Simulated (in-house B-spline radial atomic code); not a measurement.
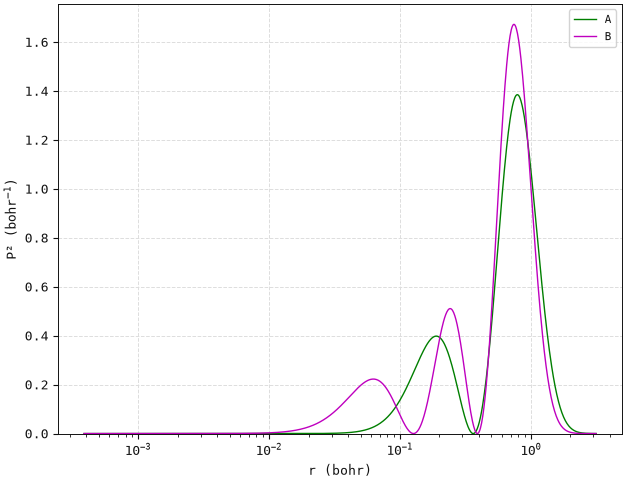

Te⁸⁺ (Z = 52, 44 electrons) in the configuration [Kr] 4d8 (high spin). Theory: non-relativistic Hartree-Fock, spin-polarised, average of configuration, point nucleus, basis-set limit (computed with an in-house B-spline radial code).

The plot shows the radial probability densities P² of 4d up and 4p up.

Which curve belongs to which orbital?

A is 4d up; B is 4p up. 4p up: outer maximum at 0.742 bohr, ⟨r⟩ = 0.813 bohr, 2 nodes, eigenvalue −254.8 eV; 4d up: outer maximum at 0.787 bohr, ⟨r⟩ = 0.896 bohr, 1 node, eigenvalue −173.4 eV.

Time and hardware: the calculation behind this took 0.27 s of wall time on one thread (processor not recorded).
